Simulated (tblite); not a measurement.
Al₁₄N₁₄: geometry relaxation (part 1 of 2)

System: Al₁₄N₁₄.
Method: GFN2-xTB geometry optimisation, gas phase (tblite 0.8.0).

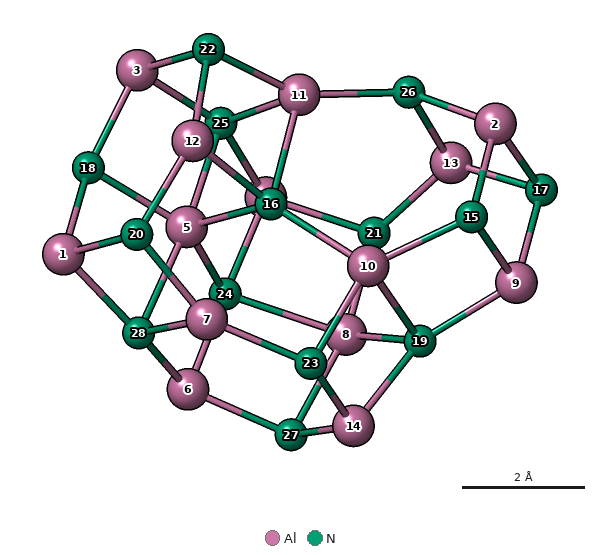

Fig. 1: The input geometry (ball-and-stick view, seen at a tilt; atoms are numbered from 1 in the order of the input). Sticks mark near contacts. Bond lengths as drawn: Al–N 1.86 to 2.22 Å.

The input
```
{"job": {"kind": "relax", "xc": "GFN2-xTB", "basis": "xTB"}, "charge": 0, "multiplicity": 1}
Al    -1.729700     3.345100    -1.337500
Al     2.300200    -1.478900     2.729500
Al     1.932400     2.841200    -1.513300
Al     1.444500    -0.809900    -2.345000
Al    -0.172400     1.136800    -1.389600
Al    -2.364000    -0.292300    -2.198600
Al    -2.380200     1.520500     0.584200
Al    -0.612700    -2.243300    -1.065500
Al     0.195000    -3.055400     2.237100
Al    -0.674700    -0.427200     1.835500
Al     2.108600     0.869300     0.376300
Al     0.192600     2.947700     0.877800
Al     2.441900    -2.450000     0.244000
Al    -2.777600    -1.808000     0.611900
N      0.452200    -1.317600     3.070500
N     -0.001300     0.975500     0.641500
N      2.036100    -3.226900     1.918400
N      0.067600     3.068100    -1.769500
N     -0.971800    -2.417100     0.899900
N     -1.648200     3.292700     0.567700
N      1.345000    -2.355400    -1.272700
N      2.017300     2.827800     0.378600
N     -2.554300    -0.126400     1.448200
N     -0.460400    -0.550100    -2.317000
N      1.893100     0.899100    -1.636500
N      2.799600    -0.733700     1.076500
N     -2.610200    -1.873600    -1.245900
N     -2.281200     1.458800    -1.398100
```

The first line tells a small driver script what to run in tblite; the rest is the geometry in Å.

Machine: 2 CPU threads, shared host.

Launch command:
```bash
OMP_NUM_THREADS=2 python <driver script> task.json out
```

Output
```
step      E/eV     max force
  0   -1538.92279    3.077
  1   -1540.15176    2.581
  2   -1542.69357    2.173
  3   -1542.91003    1.108
  4   -1543.19607    0.729
  5   -1543.31600    0.848
  6   -1543.42161    0.723
  7   -1543.48610    0.479
  8   -1543.53730    0.473
  9   -1543.57984    0.511
 10   -1543.62136    0.410
 11   -1543.64855    0.298
 12   -1543.66620    0.198
 13   -1543.67677    0.196
 14   -1543.68424    0.163
 15   -1543.69090    0.164
 16   -1543.69717    0.154
 17   -1543.70271    0.141
 18   -1543.70747    0.143
 19   -1543.71174    0.131
 20   -1543.71570    0.111
 21   -1543.71908    0.100
 22   -1543.72181    0.085
 23   -1543.72401    0.095
 24   -1543.72582    0.097
 25   -1543.72739    0.090
 26   -1543.72883    0.077
 27   -1543.73017    0.064
 28   -1543.73152    0.079
 29   -1543.73294    0.075
 30   -1543.73442    0.086
 31   -1543.73588    0.077
 32   -1543.73722    0.072
 33   -1543.73834    0.066
 34   -1543.73916    0.053
 35   -1543.73974    0.044
 36   -1543.74015    0.052
 37   -1543.74046    0.041
 38   -1543.74070    0.034
 39   -1543.74091    0.032
 40   -1543.74111    0.030
 41   -1543.74131    0.031
 42   -1543.74151    0.030
 43   -1543.74169    0.029
 44   -1543.74185    0.027
 45   -1543.74199    0.021
 46   -1543.74212    0.025
 47   -1543.74223    0.021
 48   -1543.74233    0.019
```

Trajectory as extended XYZ (Å, eV, eV/Å), 17 of the 24 frames kept, from step=0 to step=48
```
28
Properties=species:S:1:pos:R:3:forces:R:3 step=0 energy=-1538.92279
Al   -1.7297    3.3451   -1.3375    1.7570  -2.1230   1.2310
Al    2.3002   -1.4789    2.7295   -2.1240  -0.0520  -2.2180
Al    1.9324    2.8412   -1.5133   -2.1670  -1.5490   1.5420
Al    1.4445   -0.8099   -2.3450   -1.3320   0.6400   2.3490
Al   -0.1724    1.1368   -1.3896    0.0460  -0.0650   0.9970
Al   -2.3640   -0.2923   -2.1986    1.6420   0.0490   2.1490
Al   -2.3802    1.5205    0.5842    1.4640  -0.8030  -0.8260
Al   -0.6127   -2.2433   -1.0655    0.1310   1.9460   1.0260
Al    0.1950   -3.0554    2.2371    1.1770   2.4090  -1.3320
Al   -0.6747   -0.4272    1.8355    0.3130  -0.5170  -0.9980
Al    2.1086    0.8693    0.3763   -1.1560  -0.4480  -0.5970
Al    0.1926    2.9477    0.8778   -0.1320  -1.7090  -1.9790
Al    2.4419   -2.4500    0.2440   -1.8880   1.3100   0.9900
Al   -2.7776   -1.8080    0.6119    2.2380   1.8210  -0.8690
N     0.4522   -1.3176    3.0705   -0.3050   0.4440   0.1750
N    -0.0013    0.9755    0.6415    0.3790  -0.9190   0.3280
N     2.0361   -3.2269    1.9184    0.0270  -0.9400  -0.3680
N     0.0676    3.0681   -1.7695   -0.0580  -0.1540  -0.4580
N    -0.9718   -2.4171    0.8999    0.0470  -0.8730  -0.0360
N    -1.6482    3.2927    0.5677   -0.0100   0.5180   0.4660
N     1.3450   -2.3554   -1.2727    0.2350  -0.1910  -0.0550
N     2.0173    2.8278    0.3786    0.1170   0.6070   0.1970
N    -2.5543   -0.1264    1.4482   -0.3370   0.1820  -0.0240
N    -0.4604   -0.5501   -2.3170    0.0370   0.2720  -0.3250
N     1.8931    0.8991   -1.6365    0.3450  -0.3520  -0.4840
N     2.7996   -0.7337    1.0765    0.2800   0.8690  -0.1740
N    -2.6102   -1.8736   -1.2459   -0.2850  -0.0200  -0.2830
N    -2.2812    1.4588   -1.3981   -0.4400  -0.3520  -0.4260
28
Properties=species:S:1:pos:R:3:forces:R:3 step=1 energy=-1540.15176
Al   -1.7046    3.3147   -1.3199    1.3700  -1.7570   1.1010
Al    2.2698   -1.4796    2.6978   -1.7060   0.1380  -1.8180
Al    1.9015    2.8191   -1.4913   -1.7260  -1.2900   1.3040
Al    1.4254   -0.8008   -2.3114   -1.0500   0.4530   2.0480
Al   -0.1717    1.1359   -1.3754    0.0160  -0.2030   0.8090
Al   -2.3405   -0.2916   -2.1679    1.3290   0.0250   1.8590
Al   -2.3593    1.5091    0.5724    1.2960  -0.6920  -0.6760
Al   -0.6108   -2.2155   -1.0508    0.1960   1.6530   0.8760
Al    0.2118   -3.0209    2.2181    0.8960   1.9280  -1.1670
Al   -0.6702   -0.4346    1.8212    0.2190  -0.4680  -0.8240
Al    2.0921    0.8629    0.3678   -0.9820  -0.3680  -0.4990
Al    0.1907    2.9233    0.8495   -0.1300  -1.4170  -1.6990
Al    2.4150   -2.4313    0.2581   -1.6750   1.1430   0.6520
Al   -2.7456   -1.7820    0.5995    1.8520   1.6120  -0.7970
N     0.4478   -1.3113    3.0730   -0.3960   0.5230   0.1270
N     0.0041    0.9623    0.6462    0.3630  -0.9210   0.2090
N     2.0364   -3.2404    1.9131    0.0640  -0.8270  -0.3400
N     0.0668    3.0659   -1.7761   -0.0440  -0.2270  -0.4790
N    -0.9712   -2.4296    0.8994    0.1040  -0.6870  -0.1440
N    -1.6483    3.3001    0.5743    0.0390   0.3060   0.4360
N     1.3484   -2.3582   -1.2735    0.0970  -0.1230   0.0490
N     2.0190    2.8364    0.3814    0.0580   0.4310   0.2430
N    -2.5591   -0.1238    1.4478   -0.1620   0.2590  -0.0100
N    -0.4599   -0.5462   -2.3216    0.0560   0.3390  -0.2020
N     1.8980    0.8941   -1.6434    0.2650  -0.2910  -0.3220
N     2.8036   -0.7213    1.0740    0.1810   0.8210  -0.2140
N    -2.6143   -1.8739   -1.2499   -0.2040  -0.0420  -0.2400
N    -2.2875    1.4537   -1.4042   -0.3260  -0.3160  -0.2830
28
Properties=species:S:1:pos:R:3:forces:R:3 step=3 energy=-1542.91003
Al   -1.6102    3.1854   -1.2327   -0.3700   0.1860   0.1620
Al    2.1535   -1.4471    2.5675    0.2130   1.0580   0.2520
Al    1.7806    2.7230   -1.3934    0.4610   0.1040  -0.0230
Al    1.3519   -0.7729   -2.1484    0.4710  -0.2570   0.4530
Al   -0.1727    1.1071   -1.3155   -0.0940  -0.6010  -0.0690
Al   -2.2447   -0.2922   -2.0208   -0.3310  -0.1050   0.3710
Al   -2.2546    1.4516    0.5236    0.4950  -0.2240   0.1240
Al   -0.5883   -2.0878   -0.9818    0.4520   0.1730   0.1720
Al    0.2679   -2.8885    2.1229   -0.1470  -0.5130  -0.2200
Al   -0.6547   -0.4707    1.7590   -0.0780  -0.0390   0.0530
Al    2.0170    0.8313    0.3311   -0.1260  -0.0790   0.0190
Al    0.1797    2.8166    0.7219   -0.0370  -0.0070   0.0390
Al    2.2814   -2.3427    0.2924   -0.3940   0.1970  -0.4420
Al   -2.6073   -1.6537    0.5321   -0.1510   0.5090  -0.3670
N     0.4083   -1.2608    3.0831   -0.4210   0.5330  -0.1460
N     0.0336    0.8831    0.6576    0.1540  -0.6350  -0.3890
N     2.0419   -3.3037    1.8839   -0.0680   0.2150  -0.3040
N     0.0630    3.0431   -1.8223   -0.1150  -0.5020  -0.5500
N    -0.9621   -2.4815    0.8815   -0.0230   0.0770  -0.5870
N    -1.6409    3.3156    0.6115    0.2840  -0.5600   0.3270
N     1.3495   -2.3664   -1.2654   -0.5280  -0.0370   0.1600
N     2.0197    2.8658    0.4063   -0.2620  -0.2860   0.4220
N    -2.5653   -0.0958    1.4496    0.4150   0.3760   0.1840
N    -0.4536   -0.5140   -2.3360    0.1430   0.3770   0.1010
N     1.9194    0.8733   -1.6635    0.0920  -0.0270   0.3110
N     2.8145   -0.6526    1.0540   -0.1500   0.3100  -0.2910
N    -2.6283   -1.8795   -1.2685    0.0970  -0.2320  -0.0800
N    -2.3118    1.4305   -1.4215    0.0170  -0.0090   0.3180
28
Properties=species:S:1:pos:R:3:forces:R:3 step=4 energy=-1543.19607
Al   -1.6199    3.1812   -1.2157    0.1470   0.0810  -0.1230
Al    2.1586   -1.3919    2.5683   -0.6330   0.3500  -0.0910
Al    1.7910    2.7178   -1.3848   -0.0210   0.1100  -0.0250
Al    1.3645   -0.7834   -2.1106    0.4800   0.1830   0.0350
Al   -0.1776    1.0740   -1.3127    0.0500   0.2090  -0.0140
Al   -2.2495   -0.2977   -1.9886   -0.2630   0.0190   0.0600
Al   -2.2225    1.4344    0.5246    0.4470   0.0590   0.0480
Al   -0.5651   -2.0671   -0.9669    0.1040   0.0970   0.0400
Al    0.2598   -2.9023    2.1006    0.4820   0.0940   0.0680
Al   -0.6564   -0.4761    1.7545   -0.0800   0.0220   0.0780
Al    2.0046    0.8226    0.3288   -0.2040   0.2550  -0.0600
Al    0.1764    2.8060    0.7112    0.0800  -0.0960   0.1510
Al    2.2496   -2.3257    0.2699   -0.0220   0.2160   0.6060
Al   -2.5996   -1.6190    0.5077   -0.2420   0.4320  -0.0610
N     0.3832   -1.2299    3.0798    0.1290   0.0230  -0.2860
N     0.0432    0.8470    0.6425    0.0770  -0.3600  -0.4600
N     2.0405   -3.3034    1.8681   -0.1970   0.6100  -0.3270
N     0.0585    3.0200   -1.8527   -0.1680  -0.5810  -0.1620
N    -0.9613   -2.4843    0.8549   -0.0990   0.1340  -0.3410
N    -1.6274    3.2930    0.6293    0.1710  -0.4500   0.2880
N     1.3275   -2.3677   -1.2561   -0.5050  -0.3540  -0.2030
N     2.0083    2.8569    0.4278   -0.2010  -0.3040   0.2100
N    -2.5477   -0.0742    1.4578    0.2270  -0.1390   0.2660
N    -0.4466   -0.4933   -2.3336    0.0910   0.0160   0.0700
N     1.9258    0.8713   -1.6522    0.1650  -0.1280   0.2590
N     2.8086   -0.6304    1.0394    0.0050  -0.1400  -0.1690
N    -2.6255   -1.8896   -1.2734    0.0320  -0.3130  -0.1720
N    -2.3136    1.4285   -1.4097   -0.0520  -0.0460   0.3150
28
Properties=species:S:1:pos:R:3:forces:R:3 step=6 energy=-1543.42161
Al   -1.6201    3.1786   -1.2036    0.3070  -0.0790  -0.1100
Al    2.1309   -1.3129    2.5629   -0.6730   0.0330  -0.2620
Al    1.7963    2.7165   -1.3763   -0.3120   0.0210  -0.0090
Al    1.4000   -0.7851   -2.0706    0.1280   0.0630  -0.1970
Al   -0.1796    1.0541   -1.3110    0.0980   0.4690  -0.1610
Al   -2.2645   -0.3028   -1.9534    0.0460   0.0260  -0.2450
Al   -2.1646    1.4181    0.5285    0.2330  -0.0520   0.1320
Al   -0.5403   -2.0386   -0.9514   -0.3360   0.0660  -0.2040
Al    0.2680   -2.9090    2.0759    0.1380   0.4460  -0.0030
Al   -0.6627   -0.4811    1.7514   -0.0410  -0.0220  -0.0530
Al    1.9814    0.8259    0.3238    0.0130   0.0930   0.0650
Al    0.1776    2.7873    0.7100    0.0890  -0.1870   0.3720
Al    2.2147   -2.2951    0.2737    0.0580   0.2030   0.2110
Al   -2.6032   -1.5620    0.4779   -0.1790   0.0220  -0.0070
N     0.3654   -1.1978    3.0646    0.2920  -0.2470  -0.0430
N     0.0554    0.7918    0.6024   -0.1550  -0.0210  -0.3040
N     2.0307   -3.2726    1.8364   -0.0340   0.4610   0.0080
N     0.0469    2.9650   -1.8912   -0.0220  -0.3880   0.1400
N    -0.9630   -2.4806    0.8181   -0.0540   0.2010   0.3300
N    -1.6047    3.2482    0.6618    0.0660  -0.0700   0.0420
N     1.2838   -2.3897   -1.2563    0.1520  -0.2890  -0.1420
N     1.9874    2.8325    0.4587    0.0150  -0.1380  -0.1060
N    -2.5195   -0.0596    1.4828   -0.0430  -0.2150   0.3020
N    -0.4354   -0.4739   -2.3275    0.0030  -0.2340   0.1010
N     1.9444    0.8659   -1.6273    0.3220   0.1200   0.0960
N     2.8040   -0.6152    1.0169    0.0820  -0.1460  -0.0240
N    -2.6224   -1.9162   -1.2881   -0.0790  -0.1330  -0.1270
N    -2.3196    1.4248   -1.3809   -0.1160  -0.0020   0.1980
28
Properties=species:S:1:pos:R:3:forces:R:3 step=7 energy=-1543.48610
Al   -1.6141    3.1771   -1.2032    0.1740  -0.1210   0.0300
Al    2.1086   -1.2877    2.5566   -0.2790   0.0580  -0.2740
Al    1.7919    2.7174   -1.3747   -0.2180  -0.0160   0.0150
Al    1.4145   -0.7843   -2.0643   -0.0240  -0.0600  -0.1110
Al   -0.1779    1.0590   -1.3147    0.0780   0.1900  -0.2660
Al   -2.2689   -0.3037   -1.9495    0.1300   0.0220  -0.2530
Al   -2.1424    1.4125    0.5331    0.1240  -0.1970   0.1800
Al   -0.5406   -2.0295   -0.9520   -0.3110   0.0220  -0.2130
Al    0.2724   -2.9023    2.0687   -0.0920   0.3430  -0.0210
Al   -0.6657   -0.4829    1.7497    0.0160  -0.0780  -0.0790
Al    1.9751    0.8293    0.3240    0.1310  -0.0860   0.1160
Al    0.1801    2.7783    0.7193    0.0550  -0.1890   0.4370
Al    2.2066   -2.2819    0.2792    0.0280   0.1620  -0.2190
Al   -2.6096   -1.5452    0.4692   -0.1200  -0.1020  -0.0260
N     0.3668   -1.1939    3.0590    0.0190  -0.1560   0.1050
N     0.0554    0.7751    0.5831   -0.2300   0.0480  -0.1760
N     2.0271   -3.2523    1.8271    0.0610   0.2720   0.1770
N     0.0430    2.9394   -1.8994    0.0340  -0.2050   0.0960
N    -0.9646   -2.4745    0.8148   -0.0890   0.2600   0.3750
N    -1.5964    3.2327    0.6723    0.0680   0.0930  -0.0570
N     1.2739   -2.4031   -1.2597    0.3160  -0.0870  -0.0800
N     1.9814    2.8217    0.4655    0.0820  -0.0290  -0.1540
N    -2.5118   -0.0603    1.4974   -0.1250  -0.1150   0.2360
N    -0.4319   -0.4736   -2.3232    0.0040  -0.1780   0.1320
N     1.9573    0.8673   -1.6173    0.3030   0.1220  -0.0140
N     2.8043   -0.6146    1.0097    0.0710   0.0280   0.0090
N    -2.6231   -1.9273   -1.2953   -0.0960   0.0190  -0.0770
N    -2.3238    1.4239   -1.3673   -0.1100  -0.0180   0.1120
28
Properties=species:S:1:pos:R:3:forces:R:3 step=11 energy=-1543.64855
Al   -1.5930    3.1523   -1.1807   -0.0190  -0.1600   0.1770
Al    2.0590   -1.2270    2.5110    0.0510   0.0280   0.1230
Al    1.7710    2.7144   -1.3669    0.0730  -0.0800   0.0090
Al    1.4408   -0.7863   -2.0603    0.0240   0.0480   0.0560
Al   -0.1632    1.0660   -1.3615    0.0090  -0.1370   0.0640
Al   -2.2647   -0.2980   -1.9772   -0.0500   0.0500   0.0140
Al   -2.0857    1.3683    0.5665   -0.0450  -0.0450  -0.0680
Al   -0.5701   -2.0235   -0.9762    0.1290  -0.1370   0.0770
Al    0.2651   -2.8636    2.0615   -0.0110  -0.1850   0.0900
Al   -0.6702   -0.5010    1.7358   -0.0680  -0.0490  -0.0010
Al    1.9792    0.8249    0.3306   -0.0910   0.0480  -0.2090
Al    0.1942    2.7303    0.8120    0.0300  -0.0930   0.1140
Al    2.2026   -2.2439    0.2493    0.1120  -0.0820   0.0510
Al   -2.6437   -1.5252    0.4531   -0.0830   0.0900  -0.0020
N     0.3432   -1.1924    3.0764   -0.0470   0.2070   0.1100
N     0.0204    0.7522    0.5265    0.0030   0.0090   0.1180
N     2.0297   -3.1692    1.8362   -0.0290   0.1070  -0.0630
N     0.0393    2.8795   -1.9197   -0.0220   0.2070  -0.2140
N    -0.9877   -2.4120    0.8397    0.0420   0.0810  -0.2050
N    -1.5633    3.2207    0.6825    0.1170   0.0050   0.0860
N     1.2875   -2.4261   -1.2855   -0.1120   0.1060  -0.0930
N     1.9788    2.8014    0.4624   -0.0500   0.0420   0.1300
N    -2.5229   -0.0798    1.5536   -0.1470  -0.0170  -0.0730
N    -0.4205   -0.4974   -2.2991    0.0210  -0.0990  -0.1490
N     2.0193    0.8692   -1.6092   -0.0600  -0.1520  -0.1160
N     2.8249   -0.5973    0.9955    0.1970   0.0970  -0.0380
N    -2.6378   -1.9306   -1.3187   -0.0170   0.2140   0.0420
N    -2.3449    1.4108   -1.3291    0.0430  -0.1040  -0.0300
28
Properties=species:S:1:pos:R:3:forces:R:3 step=14 energy=-1543.68424
Al   -1.5854    3.1306   -1.1586    0.1460   0.0490  -0.0310
Al    2.0520   -1.2071    2.5066   -0.0830   0.0370  -0.0610
Al    1.7680    2.7065   -1.3640   -0.1180   0.0560  -0.0080
Al    1.4465   -0.7859   -2.0553   -0.0230  -0.0570  -0.1160
Al   -0.1594    1.0548   -1.3685   -0.0140   0.0350   0.0130
Al   -2.2644   -0.2928   -1.9843    0.0500  -0.0170  -0.0790
Al   -2.0773    1.3512    0.5691   -0.0710   0.0380  -0.0020
Al   -0.5660   -2.0325   -0.9769   -0.0100   0.0340  -0.0460
Al    0.2597   -2.8675    2.0673    0.0140   0.0790   0.0460
Al   -0.6788   -0.5119    1.7327   -0.0840  -0.0170   0.0540
Al    1.9738    0.8220    0.3141    0.0200  -0.0960  -0.0090
Al    0.2004    2.7082    0.8469    0.0190  -0.0260   0.0430
Al    2.2113   -2.2388    0.2419    0.0610   0.0760   0.0510
Al   -2.6594   -1.5115    0.4467   -0.0270   0.0260  -0.0250
N     0.3327   -1.1712    3.0909    0.1140   0.0360  -0.0560
N     0.0121    0.7461    0.5259    0.0480  -0.0510   0.0590
N     2.0272   -3.1408    1.8343   -0.0570   0.0020  -0.0150
N     0.0374    2.8831   -1.9450    0.0040  -0.0230  -0.0230
N    -0.9858   -2.3903    0.8299    0.1160  -0.0530   0.0250
N    -1.5439    3.2171    0.6958   -0.0020  -0.1190   0.1120
N     1.2849   -2.4227   -1.2953    0.0510  -0.0610   0.1250
N     1.9740    2.8002    0.4727   -0.0160  -0.0540  -0.0220
N    -2.5414   -0.0841    1.5604   -0.0500   0.0240  -0.0170
N    -0.4169   -0.5119   -2.3081   -0.0280   0.0060  -0.0770
N     2.0292    0.8596   -1.6195   -0.0590   0.0860  -0.0270
N     2.8473   -0.5822    0.9902    0.0010  -0.0380   0.0450
N    -2.6448   -1.9108   -1.3192   -0.0480  -0.0120   0.0260
N    -2.3456    1.3992   -1.3222    0.0470   0.0400   0.0160
```

Run time: the GFN2-xTB geometry optimisation behind this (28 atoms in its input) took 3.8 s of wall time on 2 threads of Arm Neoverse V1, with a peak memory of 0.16 GiB. The machine was shared with other jobs.
